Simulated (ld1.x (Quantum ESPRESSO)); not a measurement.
# Br: generating and testing a TM potential

Task: generate the file, and judge it by its errors in other configurations, its logarithmic derivatives, its ghosts and its cutoff.

The numbers are computed with ld1.x (Quantum ESPRESSO) 7.5 (PBE, scalar-relativistic, spin-unpolarised reference atom).

## (1) Starting point

The settings as typed:

```
element                 : bromine (Br, Z = 35)
type                    : norm-conserving Troullier–Martins (Kleinman–Bylander form)
frozen core             : [Ar]
valence charge          : 17
reference configuration : 3d10 4s1.75 4p5.25
partial waves           : 4s (bound): rc 1.30 bohr; 4p (bound): rc 1.50 bohr; 3d (bound): rc 0.75 bohr
local potential         : all-electron potential smoothed inside 1.15 bohr (lloc = -1)
core correction         : a·sin(br)/r model core, default radius (core density twice the valence density)
```

An earlier all-electron run gives the scale for the radii.

All-electron outer shells of the reference configuration (PBE, scalar-relativistic, ld1.x):

```
shell  level (eV)  outermost node (bohr)  outermost maximum (bohr)
   3s     -238.48                   0.23                      0.48
   3p     -173.89                   0.21                      0.48
   3d      -67.11                      –                      0.43
   4s      -20.34                   0.67                      1.41
   4p       -8.01                   0.70                      1.66
```

## (2) Generating the potential

File Br.in:

```
 &input
   title='Br', zed=35., rel=1, dft='PBE', iswitch=3,
   config='[Ar] 3d10 4s1.75 4p5.25',
   nld=3, rlderiv=1.65, eminld=-7.0, emaxld=5.0, deld=0.02
 /
 &inputp
   pseudotype=2, tm=.true., lloc=-1, rcloc=1.15,
   nlcc=.true.,
   file_pseudopw='Br.UPF', file_wfcaegen='ae.wfc', file_wfcncgen='nc.wfc', file_beta='beta', file_chi='chi'
 /
3
4S  1  0   1.75   0.00  1.30  1.30  0.0
4P  2  1   5.25   0.00  1.50  1.50  0.0
3D  3  2  10.00   0.00  0.75  0.75  0.0
 &test
   configts(1)='3d10 4s1.75 4p5.25'
 /
```

Launch:

```sh
ld1.x < Br.in > Br.out
```

The output, Br.out (without the banner and most projector matrices):

```text
     Program LD1 v.7.5
     --------------------------- All-electron run ----------------------------

     Br
     scalar relativistic calculation

     atomic number is 35.00
     dft =PBE   lsd =0 sic =0 latt =0  beta=0.20 tr2=1.0E-14
     Exchange-correlation= PBE
                           (   1   4   3   4   0   0   0)
     mesh =1213 r(mesh) =  98.95369 a.u. xmin = -7.00 dx = 0.01250
     1 Ry =  13.60569312 eV, c = 137.03599908

     n l     nl                  e(Ry)          e(Ha)          e(eV)
     1 0     1S 1( 2.00)      -978.8945      -489.4472    -13318.5380
     2 0     2S 1( 2.00)      -127.4099       -63.7050     -1733.5001
     2 1     2P 1( 6.00)      -112.3762       -56.1881     -1528.9556
     3 0     3S 1( 2.00)       -17.5278        -8.7639      -238.4776
     3 1     3P 1( 6.00)       -12.7809        -6.3904      -173.8925
     3 2     3D 1(10.00)        -4.9326        -2.4663       -67.1111
     4 0     4S 1( 1.75)        -1.4947        -0.7474       -20.3365
     4 1     4P 1( 5.25)        -0.5889        -0.2945        -8.0125

     final scf error:  1.0E-14 reached in  35 iterations

     Etot =   -5212.603557 Ry,   -2606.301778 Ha,  -70921.084364 eV

     Ekin =    5325.372720 Ry,    2662.686360 Ha,   72455.386997 eV
     Encl =  -12568.317281 Ry,   -6284.158641 Ha, -171000.668005 eV
     Eh   =    2214.493521 Ry,    1107.246760 Ha,   30129.719266 eV
     Exc  =    -184.152516 Ry,     -92.076258 Ha,   -2505.522622 eV

     normalization and overlap integrals

     s(1S/1S) =  1.000000  <r> =   0.0427  <r2> =    0.0025  r(max) =   0.0279
     s(2S/2S) =  1.000000  <r> =   0.1895  <r2> =    0.0424  r(max) =   0.1584
     s(2P/2P) =  1.000000  <r> =   0.1654  <r2> =    0.0335  r(max) =   0.1280
     s(3S/3S) =  1.000000  <r> =   0.5514  <r2> =    0.3498  r(max) =   0.4817
     s(3P/3P) =  1.000000  <r> =   0.5641  <r2> =    0.3727  r(max) =   0.4817
     s(3D/3D) =  1.000000  <r> =   0.5902  <r2> =    0.4323  r(max) =   0.4305
     s(4S/4S) =  1.000000  <r> =   1.6716  <r2> =    3.2076  r(max) =   1.4115
     s(4P/4P) =  1.000000  <r> =   2.0961  <r2> =    5.1845  r(max) =   1.6606

     ------------------------ End of All-electron run ------------------------

     --------------------- Generating NC pseudopotential ---------------------

      Generating local potential from pseudized AE potential:
      Matching radius rcloc =   1.1500

      Local pseudo, rcloc= 1.156 Estimated cut-off energy=    18.38 Ry

      Computing core charge for nlcc:

       r > 0.25 : true rho core
       r < 0.25 : rho core = a sin(br)/r    a= 125.12  b=   9.83

      Integrated core pseudo-charge :  12.00

      Wfc   4S  rcut= 1.310  Using Troullier-Martins method

      Wfc   4P  rcut= 1.484  Using Troullier-Martins method

      Wfc   3D  rcut= 0.756  Using Troullier-Martins method

     ------------------- End of pseudopotential generation -------------------

     [... the all-electron block is printed once more ...]


     Computing logarithmic derivative in   1.65024
     Computing logarithmic derivative in   1.65024
     Computing the partial wave expansion
     R is outside the sphere for l=    0 j= 0.00
     R is outside the sphere for l=    1 j= 0.00
     R is outside the sphere for l=    2 j= 0.00

     ---------------------- Testing the pseudopotential ----------------------

     Br
     scalar relativistic calculation

     atomic number is 35.00   valence charge is 17.00
     dft =PBE   lsd =0 sic =0 latt =0  beta=0.20 tr2=1.0E-14
     mesh =1213 r(mesh) =  98.95369 xmin = -7.00 dx = 0.01250

     n l     nl             e AE (Ry)        e PS (Ry)    De AE-PS (Ry)
     3 2     3D   1(10.00)       -4.93258       -4.93269        0.00011
     1 0     4S   1( 1.75)       -1.49471       -1.49472        0.00001
     2 1     4P   1( 5.25)       -0.58891       -0.58891       -0.00000

     eps = 1.0E-15  iter =  6

     Etot =   -5212.603557 Ry,   -2606.301778 Ha,  -70921.084364 eV
     Etotps =  -349.630014 Ry,    -174.815007 Ha,   -4756.958673 eV

     Ekin =     386.301009 Ry,     193.150505 Ha,    5255.892987 eV
     Encl =    -679.037645 Ry,    -339.518822 Ha,   -9238.777813 eV
     Ehrt =     256.903914 Ry,     128.451957 Ha,    3495.355820 eV
     Ecxc =     -86.364174 Ry,     -43.182087 Ha,   -1175.044451 eV
     (Ecc =     -43.158318 Ry,     -21.579159 Ha,    -587.198833 eV)
     Epseu=    -227.433118 Ry,    -113.716559 Ha,   -3094.385216 eV

     ---------------------- End of pseudopotential test ----------------------
```

Run time: 1.6 s. Hardware: 1 thread of Neoverse-V1, shared host. (Generation and the later configuration tests together.)

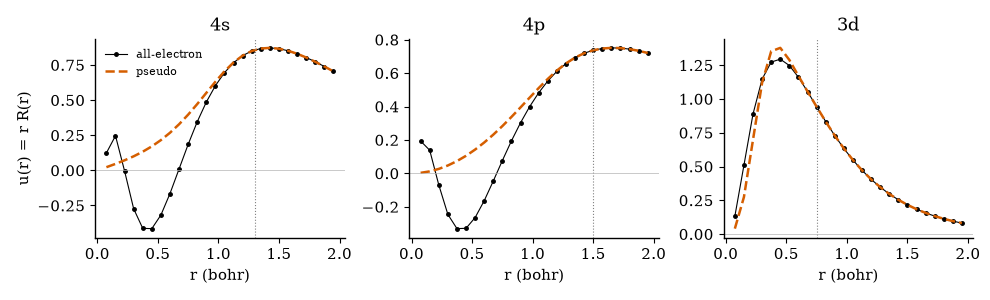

Bound waves of the atom and their pseudo partners (4s, 4p, 3d), with the matching radii dotted. The curves join 26 sampled radii, too few to resolve the innermost nodes.

## (3) Configuration tests

File Br.test.in:

```
 &input
   title='Br', zed=35., rel=1, dft='PBE', iswitch=2,
   config='[Ar] 3d10 4s1.75 4p5.25'
 /
 &test
   file_pseudo='Br.UPF', nconf=8,
   configts(1)='3d10 4s1.75 4p5.25',
   configts(2)='3d10 4s2 4p5',
   configts(3)='3d10 4s2 4p4',
   configts(4)='3d10 4s2 4p3',
   configts(5)='3d10 4s1 4p6',
   configts(6)='3d10 4s1 4p5',
   configts(7)='3d10 4s2 4p4.5',
   configts(8)='3d10 4s2 4p2'
 /
```

Launch:

```sh
ld1.x < Br.test.in > Br.test.out
```

Br.test.out, the pseudopotential blocks, each with the warnings that came before it:

```text
     ---------------------- Testing the pseudopotential ----------------------

     Br
     scalar relativistic calculation

     atomic number is 35.00   valence charge is 17.00
     dft =PBE   lsd =0 sic =0 latt =0  beta=0.20 tr2=1.0E-14
     mesh =1213 r(mesh) =  98.95369 xmin = -7.00 dx = 0.01250

     n l     nl             e AE (Ry)        e PS (Ry)    De AE-PS (Ry)
     3 2     3D   1(10.00)       -4.93258       -4.93269        0.00011
     1 0     4S   1( 1.75)       -1.49471       -1.49472        0.00001
     2 1     4P   1( 5.25)       -0.58891       -0.58891       -0.00000

     eps = 1.3E-15  iter =  6

     Etot =   -5212.603556 Ry,   -2606.301778 Ha,  -70921.084358 eV
     Etotps =  -349.630013 Ry,    -174.815007 Ha,   -4756.958664 eV

     Ekin =     386.301009 Ry,     193.150505 Ha,    5255.892985 eV
     Encl =    -679.037643 Ry,    -339.518822 Ha,   -9238.777793 eV
     Ehrt =     256.903913 Ry,     128.451957 Ha,    3495.355805 eV
     Ecxc =     -86.364174 Ry,     -43.182087 Ha,   -1175.044450 eV
     (Ecc =     -43.158318 Ry,     -21.579159 Ha,    -587.198833 eV)
     Epseu=    -227.433118 Ry,    -113.716559 Ha,   -3094.385211 eV

     ---------------------- End of pseudopotential test ----------------------

     ---------------------- Testing the pseudopotential ----------------------

     Br
     [...]
     n l     nl             e AE (Ry)        e PS (Ry)    De AE-PS (Ry)
     3 2     3D   1(10.00)       -4.90371       -4.90311       -0.00060
     1 0     4S   1( 2.00)       -1.47984       -1.47985        0.00001
     2 1     4P   1( 5.00)       -0.57767       -0.57773        0.00006

     eps = 3.6E-15  iter =  8

     Etot =   -5212.829535 Ry,   -2606.414768 Ha,  -70924.158959 eV
     Etotps =  -349.856006 Ry,    -174.928003 Ha,   -4760.033460 eV
     dEtot_ae =      -0.225979 Ry
     dEtot_ps =      -0.225993 Ry,   Delta E=       0.000014 Ry

     [...]
     ---------------------- End of pseudopotential test ----------------------

     Warning: n=3, l=2 expected 0 nodes, found 1
     ---------------------- Testing the pseudopotential ----------------------

     Br
     [...]
     n l     nl             e AE (Ry)        e PS (Ry)    De AE-PS (Ry)
     3 2     3D   1(10.00)       -5.72681       -5.71991       -0.00689  !
     1 0     4S   1( 2.00)       -2.23398       -2.23323       -0.00076
     2 1     4P   1( 4.00)       -1.28406       -1.28366       -0.00040

     eps = 1.0E-15  iter = 11

     Etot =   -5211.906836 Ry,   -2605.953418 Ha,  -70911.604995 eV
     Etotps =  -348.933294 Ry,    -174.466647 Ha,   -4747.479322 eV
     dEtot_ae =       0.696720 Ry
     dEtot_ps =       0.696719 Ry,   Delta E=       0.000002 Ry

     [...]
     ---------------------- End of pseudopotential test ----------------------

     ---------------------- Testing the pseudopotential ----------------------

     Br
     [...]
     n l     nl             e AE (Ry)        e PS (Ry)    De AE-PS (Ry)
     3 2     3D   1(10.00)       -6.67274       -6.65654       -0.01620  !
     1 0     4S   1( 2.00)       -3.07502       -3.07316       -0.00187
     2 1     4P   1( 3.00)       -2.07453       -2.07369       -0.00084

     eps = 4.2E-15  iter = 11

     Etot =   -5210.233974 Ry,   -2605.116987 Ha,  -70888.844544 eV
     Etotps =  -347.260795 Ry,    -173.630398 Ha,   -4724.723812 eV
     dEtot_ae =       2.369583 Ry
     dEtot_ps =       2.369218 Ry,   Delta E=       0.000365 Ry

     [...]
     ---------------------- End of pseudopotential test ----------------------

     ---------------------- Testing the pseudopotential ----------------------

     Br
     [...]
     n l     nl             e AE (Ry)        e PS (Ry)    De AE-PS (Ry)
     3 2     3D   1(10.00)       -5.01740       -5.01830        0.00090
     1 0     4S   1( 1.00)       -1.53798       -1.53777       -0.00021
     2 1     4P   1( 6.00)       -0.62168       -0.62141       -0.00027

     eps = 3.9E-15  iter = 11

     Etot =   -5211.920279 Ry,   -2605.960139 Ha,  -70911.787892 eV
     Etotps =  -348.946652 Ry,    -174.473326 Ha,   -4747.661063 eV
     dEtot_ae =       0.683278 Ry
     dEtot_ps =       0.683361 Ry,   Delta E=      -0.000083 Ry

     [...]
     ---------------------- End of pseudopotential test ----------------------

     ---------------------- Testing the pseudopotential ----------------------

     Br
     [...]
     n l     nl             e AE (Ry)        e PS (Ry)    De AE-PS (Ry)
     3 2     3D   1(10.00)       -5.84170       -5.83406       -0.00764  !
     1 0     4S   1( 1.00)       -2.29409       -2.29254       -0.00155
     2 1     4P   1( 5.00)       -1.33246       -1.33144       -0.00102

     eps = 9.0E-15  iter = 10

     Etot =   -5210.951055 Ry,   -2605.475528 Ha,  -70898.600937 eV
     Etotps =  -347.977880 Ry,    -173.988940 Ha,   -4734.480251 eV
     dEtot_ae =       1.652501 Ry
     dEtot_ps =       1.652133 Ry,   Delta E=       0.000368 Ry

     [...]
     ---------------------- End of pseudopotential test ----------------------

     ---------------------- Testing the pseudopotential ----------------------

     Br
     [...]
     n l     nl             e AE (Ry)        e PS (Ry)    De AE-PS (Ry)
     3 2     3D   1(10.00)       -5.29816       -5.29483       -0.00333
     1 0     4S   1( 2.00)       -1.84438       -1.84407       -0.00032
     2 1     4P   1( 4.50)       -0.91887       -0.91872       -0.00014

     eps = 9.7E-15  iter =  9

     Etot =   -5212.456550 Ry,   -2606.228275 Ha,  -70919.084238 eV
     Etotps =  -349.482970 Ry,    -174.741485 Ha,   -4754.958048 eV
     dEtot_ae =       0.147006 Ry
     dEtot_ps =       0.147043 Ry,   Delta E=      -0.000036 Ry

     [...]
     ---------------------- End of pseudopotential test ----------------------

     ---------------------- Testing the pseudopotential ----------------------

     Br
     [...]
     n l     nl             e AE (Ry)        e PS (Ry)    De AE-PS (Ry)
     3 2     3D   1(10.00)       -7.72172       -7.69447       -0.02725  !
     1 0     4S   1( 2.00)       -3.98388       -3.98096       -0.00292
     2 1     4P   1( 2.00)       -2.93163       -2.93118       -0.00044

     eps = 8.2E-17  iter =  9

     Etot =   -5207.736308 Ry,   -2603.868154 Ha,  -70854.862071 eV
     Etotps =  -344.763477 Ry,    -172.381738 Ha,   -4690.746065 eV
     dEtot_ae =       4.867248 Ry
     dEtot_ps =       4.866536 Ry,   Delta E=       0.000712 Ry

     [...]
     ---------------------- End of pseudopotential test ----------------------
```

Excitation and ionisation energies from 3d10 4s1.75 4p5.25, with the error of the potential. A star marks tests that logged a warning.

| valence configuration | charge | ΔE all-electron (eV) | error AE − PS (meV) |
| --- | --- | --- | --- |
| 3d10 4s2 4p5 | 0 | -3.075 | +0.2 |
| 3d10 4s2 4p4 * | +1 | 9.479 | 0.0 |
| 3d10 4s2 4p3 | +2 | 32.240 | +5.0 |
| 3d10 4s1 4p6 | 0 | 9.296 | -1.1 |
| 3d10 4s1 4p5 | +1 | 22.483 | +5.0 |
| 3d10 4s2 4p4.5 | +0.5 | 2.000 | -0.5 |
| 3d10 4s2 4p2 | +3 | 66.222 | +9.7 |

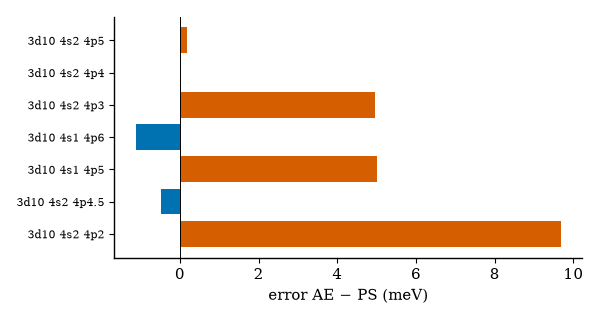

Error of the potential in each test configuration.

## (4) Does it scatter like the atom?

Taken from the files of the generation run. The phase is arctan(r·u′/u) with u = r·R, unwrapped, with energies in Ry. A pole is an energy at which the radial function vanishes at the test radius. The pseudo phase is shifted by a multiple of π to meet the all-electron one at the reference energy. Levels narrower than the energy grid can be missing from the poles. The last column is the largest difference on the grid between −1 and +1 Ry.

```tsv
channel	radius (bohr)	reference (Ry)	poles AE	poles PS	window around the reference with phases within 0.05 rad (Ry)	largest difference near zero (rad)
s	1.65	-1.49	2.96	-3.31, 3.09	above -2.8	0.006
p	1.65	-0.59	4.99	3.65	below 2.9	0.017
d	1.65	-4.93	-4.82	-4.82	below 1.2	0.031
```

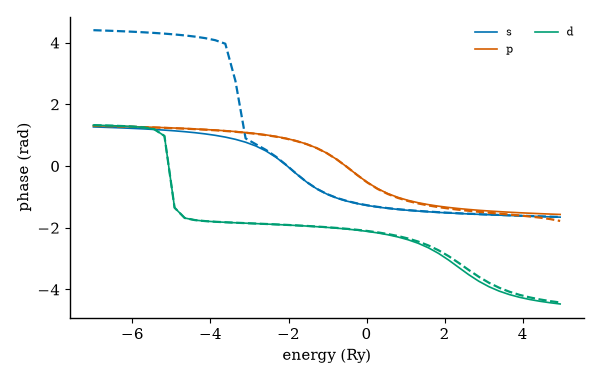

Phases by channel: all-electron solid, pseudo dashed.

## (5) Plane-wave convergence, by spherical Bessel functions

A separate test, outside the generator: the pseudo-atom's Hamiltonian at the reference potential is diagonalised in spherical Bessel functions j_l(qr) that vanish at 20 bohr, with q² up to the cutoff.

All-electron valence levels (Ry): 4s -1.4947, 4p -0.5889, 3d -4.9326. The lowest levels of each channel (Ry) by cutoff; the last column sums, over occupied levels, occupation times the distance from the level at 400 Ry. A positive value at high cutoff is not a bound level.

| cutoff (Ry) | s #1 | s #2 | p #1 | d #1 | f #1 | Σ f·Δε (mRy) |
| --- | --- | --- | --- | --- | --- | --- |
| 8 | -1.3910 | -0.0341 | -0.5756 | 0.0696 | 0.1180 | 50263.2 |
| 25 | -1.4952 | -0.0362 | -0.5875 | 0.0471 | 0.1179 | 49794.9 |
| 50 | -3.0243 | -1.4930 | -0.5887 | -0.1960 | 0.1179 | 47359.8 |
| 100 | -3.3348 | -1.4946 | -0.5889 | -1.0620 | 0.1179 | 38695.5 |
| 180 | -3.3362 | -1.4947 | -0.5889 | -3.6638 | 0.1179 | 12677.5 |
| 400 | -3.3362 | -1.4947 | -0.5889 | -4.9316 | 0.1179 | 0.0 |

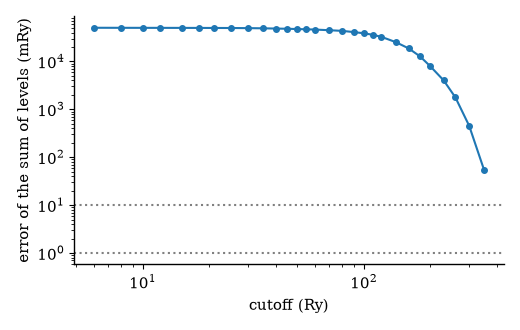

Occupation-weighted error of the valence levels against the cutoff; the dotted lines mark 10 and 1 mRy.

The sum stays within 10 mRy only somewhere over 300 Ry and within 1 mRy only somewhere over 300 Ry. The sum leaves out empty levels, which can need more. Ghost test: ghost state, bound below the all-electron valence or empty levels of the same l: s at -45.4 eV.

## (6) Outcome

| quantity | value |
| --- | --- |
| cutoffs for 10 and 1 mRy, occupied levels | over 300 Ry and over 300 Ry |
| bound ghosts | s at -45.39 eV |
| largest test error (AE − PS) | +9.7 meV, for 3d10 4s2 4p2 |
| largest phase difference near zero energy, channels read | 0.031 rad |

It has a bound ghost (s), a state that the atom doesn't have, and that rules the file out. By total energies transferability is good: the largest error is 9.7 meV on 66.2 eV, for 3d10 4s2 4p2. Atomic tests can pass in spite of a ghost, since they solve only for the levels asked. By its cutoff, over 300 Ry for the looser tolerance, it is very hard. The slowest occupied level is 3d: taken alone it needs over 300 Ry to come within 1 mRy, against 55 Ry for 4s. Near zero energy the largest phase difference among the channels read is 0.03 rad, in the d channel. The pseudo curves have a pole with no partner nearby in the atom's: s at -3.31 Ry. All of this concerns the isolated atom, not yet a solid.
